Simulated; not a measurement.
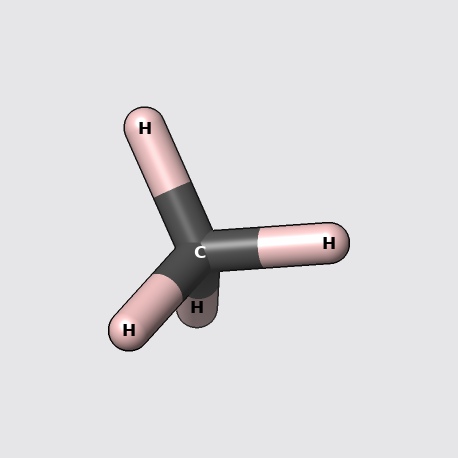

Every bond is drawn as one stick, whatever its order.

Computed geometry: PBE0-D4/def2-TZVP optimisation.

Description:

It has 5 atoms: 1 carbon and 4 hydrogen (CH₄). This geometry has Td symmetry. Coordination: 1 C tetrahedral.

The parts below concern this one geometry. Atoms keep their numbers from picture to picture.

**Geometry**

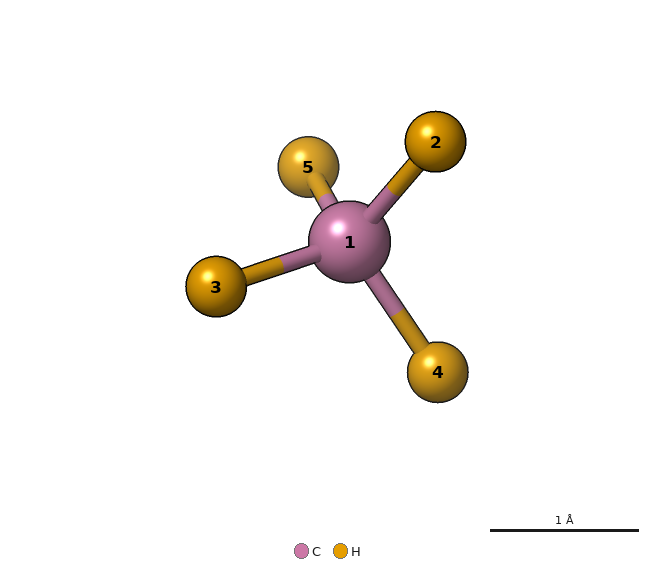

Atoms carry their numbers in the input.

List the bonds and their lengths.

| bond | length (Å) |
| --- | --- |
| C1–H2 | 1.090 |
| C1–H3 | 1.090 |
| C1–H4 | 1.090 |
| C1–H5 | 1.090 |

**Electronic properties**

Method: RKS PBE0-D4/def2-TZVPP.

Computed properties:

- HOMO energy (Kohn–Sham orbital): −10.98 eV
- LUMO energy (Kohn–Sham orbital): 1.70 eV
- HOMO–LUMO gap: 12.68 eV

**Vibrations**

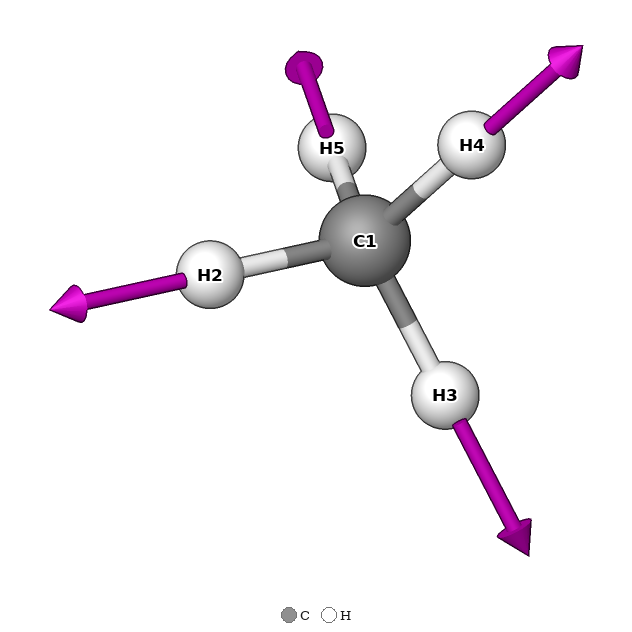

The arrows show one normal mode. Harmonic vibrations computed with RKS PBE0-D4/def2-TZVP at a stationary point of the same level.

What kind of motion is it?

Mostly in-phase stretching of 4 C–H bonds.

Estimate its harmonic wavenumber.

3047 cm⁻¹; it is mode 6 of 9 counted from the lowest.

**Charges**

The questions are on Mulliken charges. Properties computed with RKS PBE0-D4/def2-TZVP.

List the Mulliken charges.

```json
{"atom": "C1", "value (e)": "−0.53"}
{"atom": "H2", "value (e)": "0.13"}
{"atom": "H3", "value (e)": "0.13"}
{"atom": "H4", "value (e)": "0.13"}
{"atom": "H5", "value (e)": "0.13"}
```

**Thermal motion**

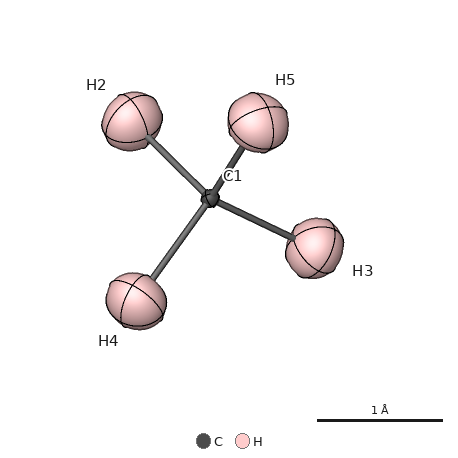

Displacement ellipsoids at the 50 % level, enlarged 2 times, from the internal vibrations of the free molecule (harmonic, no overall translation or rotation; no half-axis is drawn under 0.075 Å). Vibrations computed with RKS PBE0-D4/def2-TZVP. Temperature: 200 K.

Which atom has the largest mean-square displacement?

H2, H3, H4, H5, with U_eq = 0.0061 Å².

List U_eq and the three principal root-mean-square amplitudes for each kind of atom.

| atom | U_eq (Å²) | rms amplitudes (Å) |
| --- | --- | --- |
| C1 | 0.00021 | 0.014, 0.014, 0.014 |
| H2, H3, H4, H5 | 0.0061 | 0.071, 0.081, 0.081 |

Mulliken values depend strongly on the basis set and can even reverse the polarity of a bond.

Wall-clock times with 5 atoms in the input: PBE0-D4/def2-TZVPP, 0.25 s; PBE0-D4/def2-TZVP relaxation, 0.75 s; PBE0-D4/def2-TZVP vibrational analysis, 3.8 s. They ran on 4 threads of Arm Neoverse V1. Launch command: `dft run in.yaml --threads 4 --pin off --events-out ev --progress --plain --max-ram 9574MiB`. The times give a sense of scale, and aren't a controlled comparison. The hosts were shared with other jobs. The program was a development build.
